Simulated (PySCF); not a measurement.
**C₆H₇FO: a tour of settings**

Aim: see how C₆H₇FO (`CCc1ccc(F)o1`) answers to the choice of functional, basis, grid and SCF options.

Computed with PySCF 2.14.0, with density-fitted response routines of our own, on a single molecule in the gas phase. Atoms are numbered from 0 throughout.

### 1 Starting geometry

15 atoms, charge 0, multiplicity 1; geometry from: GFN2-xTB.

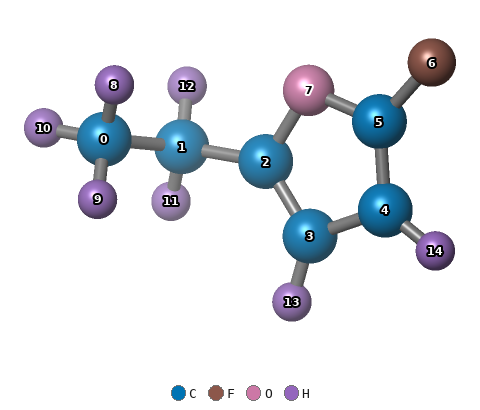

The starting geometry (carbon blue, fluorine brown, oxygen pink, hydrogen purple), atoms numbered.

### 2 Nuclear shieldings: B3LYP/pcseg-1

The job: settings as JSON, then the geometry in Å.

```
{"job": {"kind": "nmr", "xc": "B3LYP", "basis": "pcseg-1", "pop": false}, "charge": 0, "multiplicity": 1}
C     -2.001230     0.330097     1.013641
C     -1.173693     0.780748    -0.193266
C      0.183541     0.167788    -0.176924
C      0.683160    -0.957254    -0.758570
C      2.042107    -1.066536    -0.354901
C      2.241669     0.008467     0.443770
F      3.324488     0.415075     1.098772
O      1.148890     0.765938     0.571143
H     -1.505687     0.615905     1.937836
H     -2.123142    -0.750362     1.005930
H     -2.983996     0.793811     0.990115
H     -1.677592     0.491102    -1.115878
H     -1.070299     1.866922    -0.175567
H      0.156459    -1.631717    -1.401408
H      2.750912    -1.821994    -0.618848
```

Level: GIAO B3LYP/pcseg-1 NMR shielding, non-relativistic, gas phase.

The run is started by

```console
> OMP_NUM_THREADS=1 python probes_run.py task.json out
```

One launch serves the whole session: the jobs run in the order shown.

Standard output:

```text
coarse grid: 13032 points
cycle   1  E = -407.6433601646  dE =  1.418e+00  |g| = 6.525e-01  |ddm| = 4.104e+00
cycle   2  E = -407.5519784610  dE =  9.138e-02  |g| = 9.361e-01  |ddm| = 1.236e+00
cycle   3  E = -407.7330492297  dE = -1.811e-01  |g| = 9.823e-02  |ddm| = 7.795e-01
cycle   4  E = -407.7350825153  dE = -2.033e-03  |g| = 4.763e-02  |ddm| = 1.545e-01
cycle   5  E = -407.7355703813  dE = -4.879e-04  |g| = 1.406e-02  |ddm| = 5.098e-02
cycle   6  E = -407.7356085705  dE = -3.819e-05  |g| = 4.266e-03  |ddm| = 1.421e-02
cycle   7  E = -407.7356121442  dE = -3.574e-06  |g| = 1.515e-03  |ddm| = 4.573e-03
final grid: 127664 points
cycle   8  E = -407.8128168697  dE = -3.119e-05  |g| = 7.543e-03  |ddm| = 2.942e-02
cycle   9  E = -407.8127981379  dE =  1.873e-05  |g| = 1.216e-02  |ddm| = 1.524e-02
cycle  10  E = -407.8128288573  dE = -3.072e-05  |g| = 1.813e-03  |ddm| = 1.058e-02
cycle  11  E = -407.8128296420  dE = -7.847e-07  |g| = 2.481e-04  |ddm| = 1.913e-03
cycle  12  E = -407.8128296518  dE = -9.862e-09  |g| = 1.194e-04  |ddm| = 3.164e-04
cycle  13  E = -407.8128296545  dE = -2.660e-09  |g| = 2.484e-05  |ddm| = 1.102e-04
cycle  14  E = -407.8128296546  dE = -1.306e-10  |g| = 1.026e-05  |ddm| = 3.526e-05
converged SCF energy = -407.8128296546

GIAO shielding tensors (ppm)
atom      isotropic    diamagn.    paramagn.     s11        s22        s33       span
  0 C      171.683     245.500     -73.816    156.669    166.944    191.437     34.768
  1 C      163.502     245.233     -81.731    150.591    160.911    179.004     28.413
  2 C       39.570     257.522    -217.952    -40.952     58.162    101.498    142.450
  3 C       82.096     255.308    -173.212      4.103     82.259    159.927    155.823
  4 C      104.708     258.434    -153.726     56.065     89.188    168.870    112.805
  5 C       28.367     252.776    -224.408    -34.344     58.647     60.799     95.143
  6 F      302.095     470.197    -168.101    225.166    332.825    348.295    123.129
  7 O       62.529     404.961    -342.432    -42.973     25.924    204.636    247.608
  8 H       30.524      29.921       0.603     26.140     30.135     35.297      9.157
  9 H       30.865      30.170       0.695     26.971     29.825     35.800      8.829
 10 H       30.696      27.861       2.836     26.824     27.479     37.785     10.961
 11 H       29.395      30.620      -1.225     24.941     28.835     34.408      9.467
 12 H       29.291      29.554      -0.263     25.276     28.524     34.073      8.796
 13 H       25.814      34.015      -8.201     23.517     25.788     28.137      4.620
 14 H       26.445      30.443      -3.998     23.634     26.802     28.900      5.266
```

It took 12 s on 1 thread of Intel Xeon Platinum 8488C, shared host; peak memory 0.71 GiB.

Shifts follow as δ = σ(reference) − σ, with reference shieldings (ppm) from runs at the same level and on the same kind of geometry: 1H TMS 31.95, 13C TMS 192.5, 19F CFCl3 178.0, 17O H2O 339.0. The references are single molecules in the gas phase, so shifts against H2O, NH3, PH3, H3PO4 or CFCl3 are not on the usual liquid scales and can be off by tens of ppm. Atoms listed in one row are averaged.

```
      atoms                                          environment  σ (ppm)  δ (ppm)
         C5                     aromatic carbon bearing fluorine     28.4    164.1
         C2  substituted aromatic carbon next to the ring oxygen     39.6    152.9
         C3                                          aromatic CH     82.1    110.4
         C4                                          aromatic CH    104.7     87.8
         C1                          sp3 CH2 on an aromatic ring    163.5     29.0
         C0                                        methyl carbon    171.7     20.8
        H13                           hydrogen on an aromatic CH    25.81     6.14
        H14                           hydrogen on an aromatic CH    26.45     5.51
   H11, H12           hydrogen on an sp3 CH2 on an aromatic ring    29.34     2.61
H8, H9, H10                          hydrogen on a methyl carbon    30.70     1.26
         F6                                        aryl fluorine    302.1   -124.0
         O7                                 aromatic ring oxygen     62.5    276.4
```

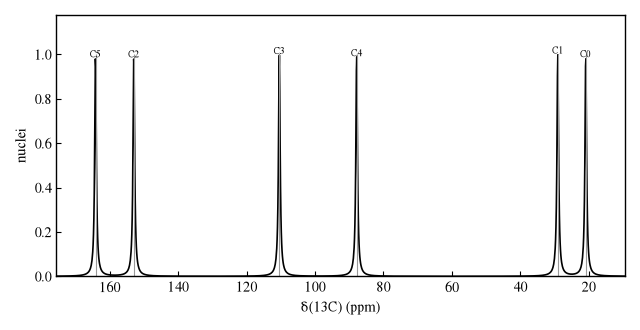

13C lines at the computed shifts, without couplings. Lines are broadened to a width of 0.57 ppm (Lorentzian).

Ring of atoms C2, C3, C4, C5, O7: NICS(0) -12.0, NICS(1) -8.9, NICS(1)zz -21.7 ppm (means of both faces).

### 3 Indirect couplings: KT2/6-311+G(2d,p)

Same as in step 2 but for these lines:

```diff
@@ -1,2 +1,2 @@
-{"job": {"kind": "nmr", "xc": "B3LYP", "basis": "pcseg-1", "pop": false}, "charge": 0, "multiplicity": 1}
+{"job": {"kind": "j", "xc": "KT2", "basis": "6-311+G(2d,p)"}, "charge": 0, "multiplicity": 1}
 C     -2.001230     0.330097     1.013641
```

Method: KT2/6-311+G(2d,p) indirect spin-spin coupling, non-relativistic, gas phase.

Standard output:

```text
coarse grid: 13032 points
cycle   1  E = -414.4564127641  dE =  1.244e+00  |g| = 8.754e-01  |ddm| = 4.395e+00
cycle   2  E = -414.2012742961  dE =  2.551e-01  |g| = 1.445e+00  |ddm| = 2.572e+00
cycle   3  E = -414.5968103927  dE = -3.955e-01  |g| = 1.909e-01  |ddm| = 1.819e+00
cycle   4  E = -414.6040672304  dE = -7.257e-03  |g| = 8.579e-02  |ddm| = 3.378e-01
cycle   5  E = -414.6056443648  dE = -1.577e-03  |g| = 3.406e-02  |ddm| = 1.152e-01
cycle   6  E = -414.6059276517  dE = -2.833e-04  |g| = 8.688e-03  |ddm| = 5.167e-02
cycle   7  E = -414.6059402388  dE = -1.259e-05  |g| = 4.970e-03  |ddm| = 1.697e-02
cycle   8  E = -414.6059458916  dE = -5.653e-06  |g| = 9.169e-04  |ddm| = 6.074e-03
final grid: 127664 points
cycle   9  E = -414.5908593116  dE = -4.209e-04  |g| = 3.654e-02  |ddm| = 1.627e-01
cycle  10  E = -414.5902988952  dE =  5.604e-04  |g| = 6.763e-02  |ddm| = 9.382e-02
cycle  11  E = -414.5910608871  dE = -7.620e-04  |g| = 6.019e-03  |ddm| = 7.115e-02
cycle  12  E = -414.5910655803  dE = -4.693e-06  |g| = 3.534e-03  |ddm| = 9.926e-03
cycle  13  E = -414.5910684159  dE = -2.836e-06  |g| = 9.253e-04  |ddm| = 3.783e-03
cycle  14  E = -414.5910686365  dE = -2.206e-07  |g| = 1.941e-04  |ddm| = 1.197e-03
cycle  15  E = -414.5910686446  dE = -8.110e-09  |g| = 8.149e-05  |ddm| = 3.466e-04
cycle  16  E = -414.5910686462  dE = -1.568e-09  |g| = 2.262e-05  |ddm| = 9.908e-05
cycle  17  E = -414.5910686463  dE = -9.800e-11  |g| = 1.086e-05  |ddm| = 3.874e-05
converged SCF energy = -414.5910686463

Indirect spin-spin couplings (Hz)
  i      j    bonds     total        FC       PSO       DSO        SD
  0 C    1 C    1     15.235    15.091    -0.045     0.189         -
  0 C    2 C    2     -2.438    -2.275    -0.221     0.058         -
  0 C    3 C    3      0.064     0.051     0.032    -0.019         -
  0 C    4 C    4     -1.023    -1.017     0.042    -0.048         -
  0 C    5 C    4     -0.219    -0.226     0.048    -0.041         -
  0 C    6 F    5      0.693     0.537     0.156    -0.173     0.173
  0 C    7 O    3      0.372     0.358     0.020    -0.006         -
  0 C    8 H    1    115.322   113.598     1.049     0.676         -
  0 C    9 H    1    116.213   114.495     1.051     0.667         -
  0 C   10 H    1    109.946   108.166     1.154     0.626         -
  0 C   11 H    2     -3.722    -3.689     0.152    -0.185         -
  0 C   12 H    2     -3.638    -3.625     0.155    -0.169         -
  0 C   13 H    4     -1.620    -1.608     0.075    -0.087         -
  1 C    2 C    1     33.653    34.647    -1.298     0.304         -
  1 C    3 C    2      5.010     5.318    -0.292    -0.016         -
  1 C    4 C    3      1.459     1.489     0.048    -0.078         -
  1 C    5 C    3      2.707     2.756     0.026    -0.075         -
  1 C    6 F    4     -1.515    -1.194    -0.313    -0.277     0.269
  1 C    7 O    2     -7.371    -7.718     0.362    -0.015         -
  1 C    8 H    2     -4.375    -4.388     0.136    -0.123         -
  1 C    9 H    2     -4.241    -4.254     0.143    -0.131         -
  1 C   10 H    2     -2.975    -2.986     0.165    -0.154         -
  1 C   11 H    1    118.350   116.637     0.795     0.918         -
  1 C   12 H    1    114.367   112.653     0.779     0.935         -
  1 C   13 H    3      0.793     0.865    -0.024    -0.048         -
  1 C   14 H    4      0.213     0.273     0.299    -0.359         -
  2 C    3 C    1     51.288    57.734    -6.757     0.312         -
  2 C    4 C    2      0.652     0.731    -0.111     0.031         -
  2 C    5 C    2      7.033     6.294     0.687     0.052         -
  2 C    6 F    3     -9.078    -4.084    -8.250    -0.443     3.699
  2 C    7 O    1     33.633    28.563     5.250    -0.180         -
  2 C    8 H    3      2.626     2.648    -0.217     0.196         -
  2 C    9 H    3      2.125     2.111    -0.201     0.215         -
  2 C   10 H    3     12.054    12.141     0.223    -0.310         -
  2 C   11 H    2      0.495     0.622    -0.259     0.132         -
  2 C   12 H    2     -9.643    -9.558    -0.198     0.113         -
  2 C   13 H    2     10.595    11.870    -1.008    -0.267         -
  2 C   14 H    3      8.243     8.381     0.384    -0.521         -
  3 C    4 C    1     38.650    42.024    -3.641     0.267         -
  3 C    5 C    2      9.080     8.826     0.187     0.067         -
  3 C    6 F    3     -4.078    -0.019    -1.896    -0.417    -1.747
  3 C    7 O    2      3.596     2.329     1.262     0.006         -
  3 C    9 H    4     -0.174    -0.179    -0.133     0.138         -
  3 C   11 H    3      1.620     1.801    -0.269     0.089         -
  3 C   12 H    3      3.669     3.742     0.313    -0.386         -
  3 C   13 H    1    162.618   161.227     0.392     0.998         -
  3 C   14 H    2      3.678     4.294    -0.250    -0.366         -
  4 C    5 C    1     75.986    80.938    -5.311     0.359         -
  4 C    6 F    2     -7.048     6.418   -19.197    -0.245     5.975
  4 C    7 O    2      0.536    -0.434     0.958     0.012         -
  4 C   12 H    4      0.475     0.578     0.236    -0.338         -
  4 C   13 H    2      4.894     5.530    -0.302    -0.334         -
  4 C   14 H    1    167.521   166.035     0.484     1.002         -
  5 C    6 F    1   -408.169  -398.060   -11.287     1.102     0.076
  5 C    7 O    1     30.433    24.330     6.300    -0.197         -
  5 C   10 H    5      0.348     0.371     0.244    -0.267         -
  5 C   11 H    4      1.231     1.313     0.238    -0.320         -
  5 C   12 H    4     -0.590    -0.601     0.275    -0.264         -
  5 C   13 H    3     12.221    12.308     0.386    -0.474         -
  5 C   14 H    2      5.585     6.539    -0.726    -0.227         -
  6 F    7 O    2      9.202    -7.155    17.218     0.042    -0.904
  6 F   11 H    5      2.030     2.497     0.791    -1.179    -0.079
  6 F   13 H    4      1.560     2.656     0.479    -1.707     0.133
  6 F   14 H    3     -7.731    -3.743    -2.586    -0.699    -0.703
  7 O   11 H    3     -8.183    -8.382    -0.009     0.207         -
  7 O   12 H    3     -2.127    -2.160     0.169    -0.136         -
  7 O   13 H    3     -0.844    -1.246     0.079     0.323         -
  7 O   14 H    3     -0.973    -1.244    -0.064     0.335         -
  8 H    9 H    2    -14.785   -14.626     2.318    -2.477         -
  8 H   10 H    2    -15.194   -15.006     2.431    -2.619         -
  8 H   11 H    3     15.624    16.062     2.336    -2.774         -
  8 H   12 H    3      4.050     4.105     0.290    -0.345         -
  8 H   14 H    6     -0.159    -0.022     0.761    -0.897         -
  9 H   10 H    2    -14.652   -14.456     2.469    -2.665         -
  9 H   11 H    3      4.265     4.321     0.347    -0.403         -
  9 H   12 H    3     15.023    15.458     2.333    -2.767         -
  9 H   13 H    5      0.165     0.096    -0.487     0.557         -
 10 H   11 H    3      3.396     3.470     0.404    -0.478         -
 10 H   12 H    3      3.624     3.684     0.350    -0.410         -
 10 H   13 H    5     -0.377    -0.266     0.717    -0.829         -
 11 H   12 H    2    -15.511   -15.364     1.979    -2.126         -
 11 H   13 H    4     -0.513    -0.604    -0.810     0.901         -
 12 H   13 H    4     -1.087    -0.854     1.251    -1.484         -
 12 H   14 H    5      0.299     0.514     1.204    -1.420         -
 13 H   14 H    3      2.886     3.103     0.715    -0.931         -
```

It took 45 s on 1 thread of Intel Xeon Platinum 8488C, shared host; peak memory 0.75 GiB.

This basis has no tight s functions, so the Fermi-contact terms are rough.

Beyond four bonds or across contacts, the largest of 1 Hz or more: F6–H11 2.0 Hz.

Couplings of 1 Hz or more over one to four bonds, nine at most for each number, with means over like pairs (isotopes 13C, 19F, 1H, 17O):

| pair | bonds | J (Hz) | Fermi contact (Hz) | dihedral (°) |
| --- | --- | --- | --- | --- |
| C5–F6 | 1 | -408.2 | -398.1 | – |
| C4–H14 | 1 | 167.5 | 166.0 | – |
| C3–H13 | 1 | 162.6 | 161.2 | – |
| C1–H11 | 1 | 116.4 | 114.6 | – |
| C0–H8 | 1 | 113.8 | 112.1 | – |
| C4–C5 | 1 | 76.0 | 80.9 | – |
| C2–C3 | 1 | 51.3 | 57.7 | – |
| C3–C4 | 1 | 38.6 | 42.0 | – |
| C1–C2 | 1 | 33.7 | 34.6 | – |
| H11–H12 | 2 | -15.5 | -15.4 | – |
| H8–H9 | 2 | -14.9 | -14.7 | – |
| C2–H13 | 2 | 10.6 | 11.9 | – |
| F6–O7 | 2 | 9.2 | -7.2 | – |
| C3–C5 | 2 | 9.1 | 8.8 | – |
| C1–O7 | 2 | -7.4 | -7.7 | – |
| C4–F6 | 2 | -7.0 | 6.4 | – |
| C2–C5 | 2 | 7.0 | 6.3 | – |
| C5–H14 | 2 | 5.6 | 6.5 | – |
| C5–H13 | 3 | 12.2 | 12.3 | 180 |
| C2–F6 | 3 | -9.1 | -4.1 | 180 |
| C2–H14 | 3 | 8.2 | 8.4 | -180 |
| F6–H14 | 3 | -7.7 | -3.7 | 0 |
| H8–H11 | 3 | 7.7 | 7.8 | – |
| C2–H8 | 3 | 5.6 | 5.6 | – |
| O7–H11 | 3 | -5.2 | -5.3 | – |
| C3–F6 | 3 | -4.1 | 0.0 | -180 |
| H13–H14 | 3 | 2.9 | 3.1 | 0 |
| C0–H13 | 4 | -1.6 | -1.6 | – |
| F6–H13 | 4 | 1.6 | 2.7 | – |
| C1–F6 | 4 | -1.5 | -1.2 | – |
| C0–C4 | 4 | -1.0 | -1.0 | – |

Means hide unlike values in this fixed geometry: H8–H11 from 3.4 to 15.6 Hz; C2–H8 from 2.1 to 12.1 Hz; O7–H11 from -8.2 to -2.1 Hz. They hold only if the pairs exchange fast.

The spin-dipole term was solved for some atoms only; pairs without it lack that part.

The response was solved for the nuclei of C, F, H alone, so couplings that need other nuclei can be missing.

Quadrupole couplings from the field gradients of the same density:

```
atom  isotope  eQq/h (MHz)     η
  O7      17O       -8.575  0.21
```

Joined with the shifts from before (B3LYP/pcseg-1, unscaled), the couplings predict the line list below for 600 MHz.

1H NMR δ 6.14 (dd, J = 2.9, 1.6 Hz, 1H), 5.51 (dd, J = 7.7, 2.9 Hz, 1H), 2.61 (qd, J = 7.7, 1.0 Hz, 2H), 1.26 (t, J = 7.7 Hz, 3H). The letters are first-order; like nuclei with unlike couplings give more lines.

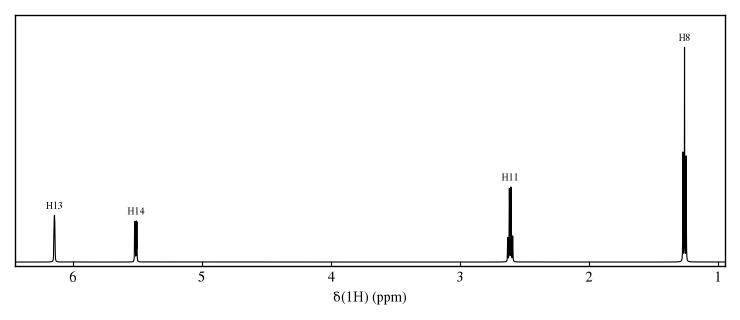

Simulated proton spectrum at 600 MHz, by exact diagonalisation of each spin system; lines 1.2 Hz wide, exchangeable protons uncoupled.

(Part 1 of 2 ends here.)
